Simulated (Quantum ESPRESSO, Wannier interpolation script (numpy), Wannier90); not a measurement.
# Berry curvature and Hall response of 1T CrFI monolayer, part 3 of 3

Wanted: a Wannier model of 1T CrFI monolayer with spin–orbit coupling, checked against the run, and its Hall response.

Quantum ESPRESSO and Wannier90; PBE, plane waves, spinors with spin–orbit coupling; Wannier interpolation.

So far. Step 3 (Relaxation): Over 13 geometries the lattice constant goes from 3.601 to 3.701 Å and the thickness between the outer atoms from 2.66 to 2.57 Å; the total force ends at 0.0091 eV/Å. Step 4 (The state with spin–orbit coupling): The run ends ferromagnetic, in the typed pattern.

## Step 11: Sums over the zone

Level of this step: Wannier interpolation of PBE plane-wave DFT on spinors with spin-orbit coupling, PseudoDojo norm-conserving fully relativistic potentials; rigid bands, intrinsic parts; majority spin along the axis (Wannier interpolation script (numpy)).

The Berry curvature peaks sharply where spin–orbit coupling splits states near the Fermi energy, so the sum is repeated on finer meshes, and a temperature smooths the occupation step.

A script takes Wannier90's subspace and gauge as they are, with no iterations of its own, and reads the exact spin matrices. Pairs of states closer than 0.02 eV are damped in the spin and orbital sums (the key broadening serves the optics alone). Meshes are rounded to multiples of the Wannier mesh, and the results are averaged over the point group, which imposes its zeros and equalities. The cell holds 15.9 Å along the normal, vacuum included. Logs give S/cm of that cell; tables and results give the sheet's conductance, and components with a current or field along the normal have no meaning. The axis is that of the majority spin, which the programs print as a positive magnetization.

Contents of berry.in:

```
seed = w
model = wannier90
reduce_mesh = true
fermi_energy = -0.16962
temperature = 300
threads = 4
electrons = 20
moments = 0.000 0.000 3.404  -0.000 0.000 0.034  0.000 -0.000 -0.088
meshes = 52 52 1  108 108 1  164 164 1
outer_window = -24.26 18.76
frozen_window = -24.26 2.83
broadening = 0.1
plane = -0.5 -0.5 -0.0  1 0 0  0 1 0
plane_points = 61
node_window = 0.2
node_mesh = 14
filled_bands = 20
```

Launch:

```bash
python berry.py berry.in
```

The program printed:

```text
Wannier interpolation of Berry-phase quantities

 bands 94, functions 28, k-points 16 (4 4 1), neighbours 8
 states in the outer window: 88 to 93; frozen: 25 to 27
 subspace: Omega_I = 25.7735 A^2 [...]; least singular value of the projections 2.30e-01; [...]; share on the trial orbitals 0.9296
 total spread 35.7742 A^2
   n      centre (A)                     spread (A^2)
   1    0.0000    0.0000    9.1440     3.1597
   2    0.0000    0.0000    9.3211     2.4027
   3    0.0000    0.0000    8.2498     0.7244
   4    0.0000    0.0000    8.1351     1.3715
   5    0.0000    0.0067    8.2400     0.7221
   6    0.0000    0.0218    8.1999     1.2407
[...]
sums are averaged over 6 operations of the point group (3 with time reversal)
 Fermi level of the model for 20 electrons at 300 K: -0.1485 eV (+21 meV from the typed one)
 model ready after 1 s

 anomalous Hall conductivity at the Fermi level (S/cm)
   mesh            T = 0: yz          zx          xy    |  T: yz          zx          xy       seconds   points summed
   52   52    1          0.0         0.0        32.5  |         0.0         0.0        46.6       1.1      2704
  108  108    1          0.0         0.0        33.8  |         0.0         0.0        46.6       0.9      2176
  164  164    1          0.0         0.0        32.2  |         0.0         0.0        46.5       1.9      4816
 mesh 52 52 1: spin Hall z:xy x:yz y:zx     -21.4      -0.7      -3.0; orbital     -13.0     -69.5     -66.0; Nernst   0.000   0.000   1.023
 mesh 108 108 1: spin Hall z:xy x:yz y:zx     -21.4      -0.7      -3.0; orbital     -12.8     -69.5     -66.0; Nernst   0.000   0.000   1.021
 mesh 164 164 1: spin Hall z:xy x:yz y:zx     -21.3      -0.7      -3.0; orbital     -12.9     -69.5     -66.0; Nernst   0.000   0.000   1.023
 largest part removed by the averaging on the shifted mesh 52 52 1 (noise of model and mesh): ahc 0, shc 0, ohc 1

 at the Fermi level, T = 300 K: states below 20.000, density of states 1.530 /eV a cell
 anomalous Nernst conductivity yz zx xy (A/(m K)):     0.000     0.000     1.023
 plasma energies xx yy zz (eV):    1.235    1.235    0.000
 spin moment of the model (muB):    0.000    0.000    4.003
 orbital moment about the atoms (muB):   0.0000   0.0000  -0.0356
 spin Hall conductivity ((hbar/e) S/cm); rows current, columns field
   x         9.9        0.0        0.0
             0.0       -9.9       -0.7
             0.0        3.0        0.0
   y         0.0       -9.9        0.7
            -9.9        0.0        0.0
            -3.0        0.0        0.0
   z         0.0      -21.3        0.0
            21.3        0.0        0.0
             0.0        0.0        0.0
 orbital (atom-centred) Hall conductivity ((hbar/e) S/cm); rows current, columns field
   x       110.8        0.0        0.0
             0.0     -110.8      -69.5
             0.0       66.0        0.0
   y         0.0     -110.8       69.5
          -110.8        0.0        0.0
           -66.0        0.0        0.0
   z         0.0      -12.9        0.0
            12.9        0.0        0.0
             0.0        0.0        0.0
 Berry curvature dipole D_ab:   0.0000   0.0038   0.0000  -0.0038   0.0000   0.0000   0.0000   0.0000   0.0000

[...]
curvature map on 61 x 61 points: largest |Omega| x y z (A^2)        1.9        2.0        9.7

 touching points of neighbouring bands within 0.2 eV: 0 found (0 s; the search isn't exhaustive)
    k (fractional)              lower band  E-EF (eV)  Chern number

 hybrid Wannier centres of the lowest 20 bands of the model
   normal  place   least direct gap (eV)   Chern number
   b3      0.0          0.040                  2

 done after 8 s
```

Elapsed: 8.1 s, on 4 threads of Arm Neoverse V1, shared host; peak memory 0.15 GiB; 21 s of CPU time.

Counting electrons on the dense mesh moves the Fermi energy by +21 meV from the typed one; the mesh and smearing of the self-consistent run and the miss of the model all enter. All sums of the script use the moved value.

The model follows the run's bands within 1.5 eV of the Fermi energy to 16 meV r.m.s. and 56 meV at worst, inside the 50 and 400 meV that were set as limits.

On the meshes from coarse to fine the Hall conductance at 300 K reads 0.191, 0.191 and 0.191 e²/h. The last step changes it by under 1 %, so at the Fermi energy the sum has settled for this model.

On the meshes from coarse to fine the spin Hall component z:xy at 300 K reads -0.088, -0.088 and -0.087 (hbar/e) e²/h. The value is small.

Hybrid Wannier centre against k along the second vector; 7 of 20 lines; values in fraction of the first vector:

```tsv
k along the second vector	1	2	3	4	5	6	7
0.0	0.003	0.038	0.311	0.321	0.324	0.329	0.332
0.1	0.003	0.042	0.311	0.321	0.325	0.329	0.332
0.2	0	0.015	0.318	0.323	0.328	0.332	0.333
0.3	0.002	0.0270	0.318	0.326	0.33	0.333	0.333
0.4	0	0.005	0.209	0.321	0.328	0.33	0.333
0.5	0.001	0.007	0.253	0.322	0.329	0.33	0.332
0.6	0.001	0.00600	0.273	0.322	0.328	0.33	0.333
0.7	0.002	0.0180	0.316	0.326	0.33	0.333	0.334
0.8	0.001	0.078	0.314	0.323	0.328	0.332	0.333
0.9	0.001	0.005	0.141	0.312	0.321	0.325	0.33
1.0	0.003	0.038	0.311	0.321	0.324	0.329	0.332
```

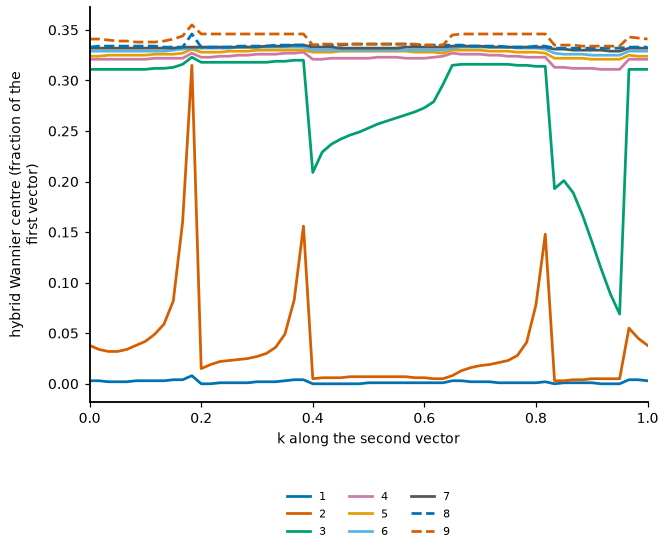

Hybrid Wannier centre against k along the second vector.

The lowest 20 bands of the model come within 40 meV of the next, too close against the model's miss for its index to be trusted.

T = 300 K, mesh [164, 164, 1]. The anomalous Hall conductivity, xy by shift of the Fermi energy, zero at the neutral filling:

```tsv
shift of the Fermi energy (eV)	anomalous Hall conductivity, xy (e²/h)
-1.4	0.305
-1.2	-0.725
-1.0	-0.015
-0.8	0
-0.6	0.0120
-0.4	0.038
-0.2	1.30
0.0	0.190
0.2	-0.459
0.4	-0.413
0.6	-0.0640
0.8	0
```

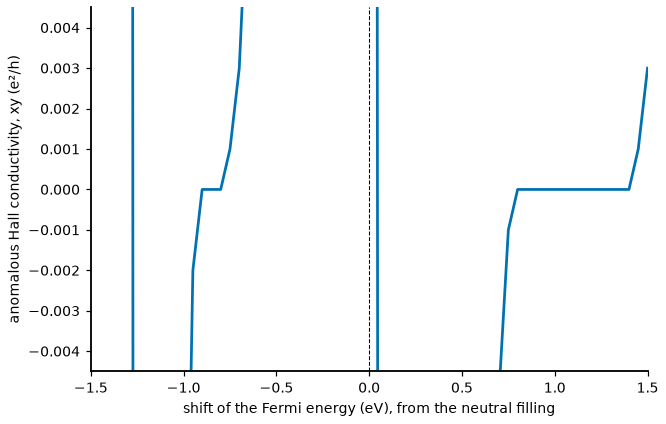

Anomalous Hall conductivity, xy against shift of the Fermi energy.

T = 300 K, mesh [164, 164, 1]. The spin Hall conductivity, z:xy by shift of the Fermi energy, zero at the neutral filling:

```tsv
shift of the Fermi energy (eV)	spin Hall conductivity, z:xy ((hbar/e) e²/h)
-1.4	0.0360
-1.2	0.324
-1.0	0.012
-0.8	0.005
-0.6	-1.0e-3
-0.4	-0.014
-0.2	-0.623
0.0	-0.0870
0.2	0.232
0.4	0.207
0.6	0.0330
0.8	0.001
1.0	0.001
1.2	0.001
1.4	0.001
```

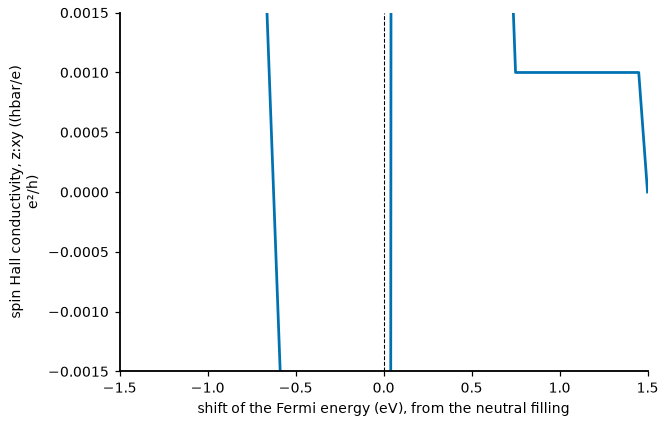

Spin Hall conductivity, z:xy, plotted against shift of the Fermi energy.

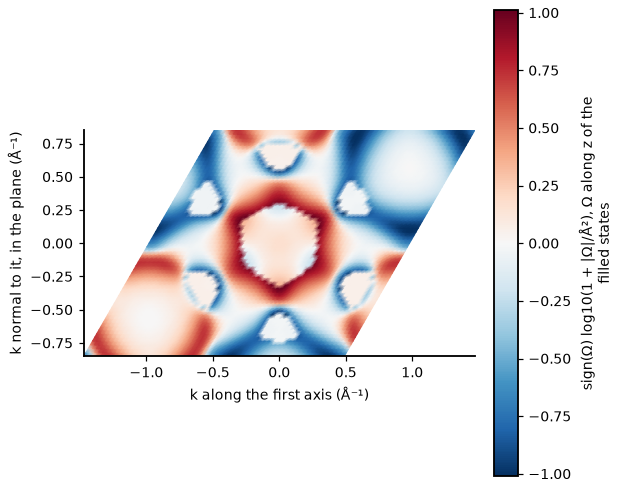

Sign(Ω) log10(1 + |Ω|/Å²), Ω along z of the filled states over k along [1.0, 0.0, 0.0] and k along [0.0, 1.0, 0.0].

## Step 12: A check by hand

The log gives 46.5 S/cm for a cell 15.87 Å high. A sheet's conductance is that value times the height: 46.5 S/cm × 15.87×10⁻⁸ cm = 0.738×10⁻⁵ S. One quantum is e²/h = 3.874×10⁻⁵ S, so the sheet carries 0.191 e²/h, whatever the vacuum.

## Step 13: Outcome

```yaml
state: ferromagnetic
anomalous_hall_conductivity_at_300_k_sigma_xy: 0.191 e²/h
anomalous_nernst_conductivity_at_300_k: 1.6 nA/K, in doubt
spin_hall_conductivity_z_xy_spin_current_field_at_300_k: -0.087 (hbar/e) e²/h
wannier_functions: 28, miss along the path 16 meV r.m.s. near the Fermi energy
```

**Reading.** At 300 K the intrinsic Hall conductivity of the sheet is 0.191 e²/h. The spin Hall conductivity z:xy is -0.087 (hbar/e) e²/h. Within ±1.0 eV this spin Hall component is largest in size, about -0.81, with the Fermi energy shifted by -0.15 eV, and it changes sign in that range; away from zero shift the mesh wasn't checked. In doubt: the Nernst value (not checked against a second model). A shift of the Fermi energy by ±0.1 eV moves the largest component between -0.174 and 1.21 e²/h, so doping, disorder or another functional can change it much. The curvature on the map reaches about 9.7 Å². In the results only the spin Hall component with the spin along the moments is given; where spin–orbit splittings are small, it also hangs on the damping of close pairs (0.02 eV here). Only the intrinsic part is computed; wherever there are carriers, scattering adds side-jump and skew parts of either sign. The typed magnetic state was kept; it was not shown to be the lowest, and a real sample may order otherwise. Without a Hubbard U, semilocal functionals describe the d shells of such compounds poorly.

[Logs and program files are shortened in this print: banners, set-up blocks, solver, clock and traceback lines can be left out without a mark of their own.]

[Logs are printed without paths, hosts, clocks, repeated set-up lines and the standing remarks that a program may print on its own settings, such as how far it seeks lower states.]

[Hosts, paths, dates, database ids (printed as entryN), source tags and the programs' standing remarks are cut or masked in the printed files.]

[Where a cell is said to come from a database of computed structures, the database is the Materials Project.]

[Lattice constants of own cells that a recipe calls measured were typed without a cited source.]

[This study's Quantum ESPRESSO runs used version 7.5.]
